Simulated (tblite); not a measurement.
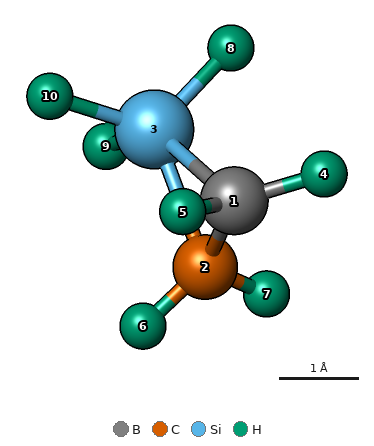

**Figure 1.** The structure (ball-and-stick view, seen at a tilt; atoms are numbered from 1 in the order of the input). Bond lengths as drawn: B–C 1.57 Å, B–H 1.20 Å, B–Si 2.17 Å, C–H 1.09 Å, C–Si 1.91 Å and H–Si 1.50 to 1.62 Å.

**Run report: CH7BSi (charge −1), energy and gradient calculation**

System: CH7BSi, charge −1, multiplicity 4.
Method: GFN1-xTB, R-SCC (tblite 0.8.0).

The geometry is that of the parent species in another charge or spin state. The geometry comes from this level: GFN2-xTB.

**Input file (calc.py)**
```python
import json
import numpy as np
from ase.io import read
from tblite.ase import TBLite
from ase.units import Hartree
from ase.units import Debye

mol = read("molecule.xyz")
start = mol.get_positions()

mol.calc = TBLite(method="GFN1-xTB", charge=-1, multiplicity=4, accuracy=0.1)
print(f"Energy: {mol.get_potential_energy() / Hartree:.6f} Eh")
print(f"Dipole: {np.linalg.norm(mol.get_dipole_moment()) / Debye:.4f} D")
for a, q in zip(mol, mol.get_charges()):
    print(f"{a.symbol}{a.index + 1} {q:+.4f}")
print("Forces (eV/angstrom):")
for a, F in zip(mol, mol.get_forces()):
    print(f"{a.symbol:<2} {F[0]:11.6f} {F[1]:11.6f} {F[2]:11.6f}")
json.dump(dict(energy=mol.get_potential_energy(), forces=mol.get_forces().tolist(), dipole=mol.get_dipole_moment().tolist(), charges=mol.get_charges().tolist(),
               symbols=mol.get_chemical_symbols(), start=start.tolist(), final=mol.positions.tolist()), open("results.json", "w"))
```

**File molecule.xyz**
```
10

B     -0.505160    -0.209490    -1.164440
C      0.541870    -0.837840    -0.175050
Si    -0.094420     0.696010     0.761760
H     -1.582970    -0.726170    -1.276380
H     -0.111120     0.391220    -2.125190
H      1.606630    -0.792080    -0.397250
H      0.325110    -1.773040     0.338300
H     -1.406420     0.609480     1.477240
H      0.742850     0.609950     2.144060
H      0.483630     2.031970     0.416950
```

Run as:
```bash
python calc.py
```

**Output**
```
------------------------------------------------------------
  cycle        total energy    energy error   density error
------------------------------------------------------------
      1     -9.007282396330  -9.1066484E+00   5.2169190E-01
      2     -9.027902622527  -2.0620226E-02   3.2220525E-01
      3     -9.015325137520   1.2577485E-02   1.1728417E-01
      4     -9.041945246614  -2.6620109E-02   4.4921061E-02
      5     -9.040145432396   1.7998142E-03   4.7709146E-02
      6     -9.040024310894   1.2112150E-04   4.7474133E-02
      7     -9.030451353282   9.5729576E-03   2.2073960E-01
      8     -9.043804939181  -1.3353586E-02   4.2009442E-02
      9     -9.052870675508  -9.0657363E-03   5.2049188E-02
     10     -9.124490316489  -7.1619641E-02   1.0810483E-01
     11     -9.123476195030   1.0141215E-03   1.0753392E-01
     12     -9.104985006540   1.8491188E-02   9.7042227E-02
     13     -9.076554645284   2.8430361E-02   7.6824763E-02
     14     -9.069196771931   7.3578734E-03   7.0325850E-02
     15     -9.055318895664   1.3877876E-02   5.5102715E-02
     16     -9.050051347197   5.2675485E-03   4.7695092E-02
     17     -9.043803367731   6.2479795E-03   3.7605663E-02
     18     -9.040994325527   2.8090422E-03   3.4878231E-02
     19     -9.041008475503  -1.4149976E-05   3.4875797E-02
     20     -9.060282307428  -1.9273832E-02   6.1594434E-02
     21     -9.186286581577  -1.2600427E-01   1.3698395E-01
     22     -11.84216518907  -2.6558786E+00   4.3259486E-01
     23     -9.130523942040   2.7116412E+00   1.1236889E-01
     24     -9.266708077637  -1.3618414E-01   1.6383315E-01
     25     -13.37823744665  -4.1115294E+00   5.0874327E-01
     26     -38.49489318461  -2.5116656E+01   1.6810615E+00
     27     -76.46730486052  -3.7972412E+01   2.1838189E+00
     28     -87.72840514328  -1.1261100E+01   1.7493970E+00
     29     -179.4328961171  -9.1704491E+01   2.4335702E+00
     30     -161.2339648837   1.8198931E+01   2.0632451E+00
     31     -178.4977095648  -1.7263745E+01   7.5305610E+00
     32     -178.5419414948  -4.4231930E-02   2.4016813E+01
     33     -178.5596570365  -1.7715542E-02   4.1308780E+01
     34     -178.5672260736  -7.5690371E-03   5.1691194E+01
     35     -178.5689263040  -1.7002304E-03   5.3571722E+01
     36     -178.5639857857   4.9405182E-03   5.0624073E+01
     37     -178.5514872140   1.2498572E-02   4.8668573E+01
     38     -178.5418028107   9.6844033E-03   5.2437172E+01
     39     -178.5505774714  -8.7746607E-03   4.2698678E+01
     40     -178.5653719373  -1.4794466E-02   2.8865932E+01
     41     -178.5874865258  -2.2114588E-02   1.8041191E+01
     42     -178.6024026891  -1.4916163E-02   1.1987181E+01
     43     -178.5682544479   3.4148241E-02   9.2700493E+00
     44     -178.4980132838   7.0241164E-02   7.9817911E+00
     45     -178.4347957766   6.3217507E-02   7.2028832E+00
     46     -178.3919247588   4.2871018E-02   6.6305426E+00
     47     -178.3794282185   1.2496540E-02   5.6195056E+00
     48     -178.2400553702   1.3937285E-01   3.9035610E+00
     49     -34.11866573243   1.4412139E+02   1.4843250E+00
     50     -177.6391585314  -1.4352049E+02   1.8273288E+00
     51     -179.9947478239  -2.3555893E+00   1.9205715E+00
     52     -180.4486659759  -4.5391815E-01   2.4284806E+00
     53     -178.6095136992   1.8391523E+00   1.8415953E+00
     54     -180.7038519143  -2.0943382E+00   2.6458206E+00
     55     -9.119963496993   1.7158389E+02   5.9693144E-01
     56     -178.7500568586  -1.6963009E+02   7.3914900E+00
     57     -181.2208708158  -2.4708140E+00   2.1882340E+00
     58     -178.5835338450   2.6373370E+00   3.9779857E+00
     59     -168.0694008218   1.0514133E+01   1.8155145E+00
     60     -13.30088843034   1.5476851E+02   8.1837612E-01
     61     -178.8271929643  -1.6552630E+02   4.6517943E+00
     62     -181.1791290110  -2.3519360E+00   2.1863742E+00
     63     -15.05278976033   1.6612634E+02   7.7686642E-01
     64     -179.0865612345  -1.6403377E+02   3.4981679E+00
     65     -181.1312250635  -2.0446638E+00   2.0169206E+00
     66     -12.03790800878   1.6909332E+02   6.6621042E-01
     67     -180.7797988872  -1.6874189E+02   2.1375066E+00
     68     -144.7017358038   3.6078063E+01   1.9995074E+00
     69     -179.3105055194  -3.4608770E+01   2.8845028E+00
     70     -181.0252169302  -1.7147114E+00   1.8332081E+00
     71     -73.83694701676   1.0718827E+02   1.5202414E+00
     72     -174.6803966854  -1.0084345E+02   2.0718345E+00
     73     -179.8438585352  -5.1634618E+00   1.9851725E+00
     74     -167.9536357420   1.1890223E+01   2.0785947E+00
     75     -180.4108238034  -1.2457188E+01   1.9677830E+00
     76     -149.1183853371   3.1292438E+01   2.0449764E+00
     77     -180.7032825272  -3.1584897E+01   2.0249327E+00
     78     -16.53122276661   1.6417206E+02   6.5739516E-01
     79     -180.6728952759  -1.6414167E+02   2.2956855E+00
     80     -166.1236706891   1.4549225E+01   2.0352572E+00
     81     -180.7601565981  -1.4636486E+01   1.9989076E+00
     82     -50.65595932557   1.3010420E+02   1.3261995E+00
     83     -180.7452457771  -1.3008929E+02   2.1161668E+00
     84     -10.55430705670   1.7019094E+02   3.6253372E-01
     85     -179.1692272838  -1.6861492E+02   1.9716231E+00
     86     -178.8375040736   3.3172321E-01   1.9861991E+00
     87     -178.4975130551   3.3999102E-01   1.9956725E+00
     88     -178.3712990401   1.2621402E-01   1.9980453E+00
     89     -177.6478131314   7.2348591E-01   2.0117038E+00
     90     -177.5265303255   1.2128281E-01   2.0135895E+00
     91     -177.0219319638   5.0459836E-01   2.0213203E+00
     92     -176.3576950774   6.6423689E-01   2.0293463E+00
     93     -176.1726431280   1.8505195E-01   2.0315002E+00
     94     -174.9868573709   1.1857858E+00   2.0423512E+00
     95     -175.1116394863  -1.2478212E-01   2.0412833E+00
     96     -173.9945370145   1.1171025E+00   2.0492696E+00
     97     -174.2268135617  -2.3227655E-01   2.0476618E+00
     98     -173.7127476948   5.1406587E-01   2.0507205E+00
     99     -173.8370059178  -1.2425822E-01   2.0498939E+00
    100     -173.8840551566  -4.7049239E-02   2.0491691E+00
    101     -176.9709820043  -3.0869268E+00   2.0151291E+00
    102     -177.2274798625  -2.5649786E-01   2.0083358E+00
    103     -178.1596637387  -9.3218388E-01   1.9879507E+00
    104     -178.3336241955  -1.7396046E-01   1.9795166E+00
    105     -178.3644264035  -3.0802208E-02   1.9785059E+00
    106     -178.3717354223  -7.3090188E-03   1.9757350E+00
    107     -176.1736491255   2.1980863E+00   2.0397166E+00
    108     -176.7517636276  -5.7811450E-01   2.0469608E+00
    109     -176.5069014567   2.4486217E-01   2.0594363E+00
    110     -175.1325842836   1.3743172E+00   2.0426566E+00
    111     -175.5562023763  -4.2361809E-01   2.0214222E+00
    112     -176.0805667477  -5.2436437E-01   1.9132592E+00
    113     -178.7688611907  -2.6882944E+00   1.7159803E+00
    114     -179.6095621559  -8.4070097E-01   1.5030100E+00
    115     -178.9425387912   6.6702336E-01   1.4561638E+00
    116     -172.3411109741   6.6014278E+00   1.6360698E+00
    117     -170.8059297046   1.5351813E+00   1.6481703E+00
    118     -180.3652028039  -9.5592731E+00   1.2167708E+00
    119     -180.9216817459  -5.5647894E-01   9.0648814E-01
    120     -180.0779586530   8.4372309E-01   1.2266073E+00
    121     -179.7012035391   3.7675511E-01   1.3037310E+00
    122     -180.2373931476  -5.3618961E-01   1.1956063E+00
    123     -180.7033477988  -4.6595465E-01   1.0350463E+00
    124     -180.9406013545  -2.3725356E-01   8.9444196E-01
    125     -180.9940621548  -5.3460800E-02   8.2331294E-01
    126     -180.9147437143   7.9318441E-02   8.6343974E-01
    127     -180.8422827279   7.2460986E-02   9.2099715E-01
    128     -180.8219503342   2.0332394E-02   9.3910690E-01
    129     -180.8401804232  -1.8230089E-02   9.3055049E-01
    130     -181.0382844922  -1.9810407E-01   7.8772302E-01
    131     -181.1597703577  -1.2148587E-01   6.4759138E-01
    132     -181.1768678486  -1.7097491E-02   5.7574643E-01
    133     -181.2105272133  -3.3659365E-02   5.4159188E-01
    134     -181.3014834460  -9.0956233E-02   4.1923695E-01
    135     -181.3187224014  -1.7238955E-02   3.1427399E-01
    136     -181.3519905413  -3.3268140E-02   2.4346963E-01
    137     -181.3630211521  -1.1030611E-02   1.5812388E-01
    138     -181.3684461654  -5.4250133E-03   1.0813015E-01
    139     -181.3716397255  -3.1935601E-03   6.6779167E-02
    140     -181.3723735844  -7.3385897E-04   3.9674421E-02
    141     -181.3727778357  -4.0425126E-04   2.3621449E-02
    142     -181.3728954255  -1.1758978E-04   1.2644985E-02
    143     -181.3729252119  -2.9786464E-05   6.7565889E-03
    144     -181.3729364777  -1.1265759E-05   3.3848922E-03
    145     -181.3729384871  -2.0094051E-06   1.5583128E-03
    146     -181.3729389782  -4.9109011E-07   7.2932609E-04
    147     -181.3729390770  -9.8804151E-08   4.2715706E-04
    148     -181.3729391169  -3.9866450E-08   3.3083995E-04
    149     -181.3729391332  -1.6394893E-08   1.3256491E-04
    150     -181.3729391380  -4.7444075E-09   3.6184930E-05
    151     -181.3729391376   3.9833026E-10   1.4546349E-05
    152     -181.3729391381  -4.7390358E-10   1.0063152E-05
    153     -181.3729391382  -8.2536644E-11   7.8086941E-07
------------------------------------------------------------

 total:                                   0.077 sec
Energy: -181.372939 Eh
Dipole: 81.9798 D
B1 +2.6828
C2 +3.1071
Si3 -15.9108
H4 +1.0267
H5 +1.0263
H6 +1.0808
H7 +1.0807
H8 +1.6875
H9 +1.5302
H10 +1.6890
Forces (eV/angstrom):
B     6.782794  529.834831  716.829580
C  -264.339620  852.950003  677.183297
Si  229.501702 -382.854488 -103.660385
H     0.562455   10.379687   14.637716
H     0.203234   10.081026   14.522803
H     4.004106   55.182628   24.991950
H   -29.169011   29.454086   43.598546
H  1350.170794  153.423473 -763.933480
H  -633.492378  107.476662 -990.594013
H  -664.224076 -1365.927908  366.423986
```

**Results in brief**

| quantity | value |
| --- | --- |
| outcome | converged |
| total energy | −181.372938 hartree |
| largest force | 1562.440 eV/Å |
| hardware | 1 thread of Intel Xeon @ 2.70GHz, 189 GiB of memory available, shared host |
| wall time | 1 s |
| peak memory | 0.091 GiB |

**Notes**

These settings are looser than, or depart from, a standard set-up, so the numbers are not reference values for this system. The record of the run, not the program, notes: collapsed solution; no spin polarisation. A charge, dipole or affinity of this size shows that the self-consistent charges collapsed, so these values aren't results.
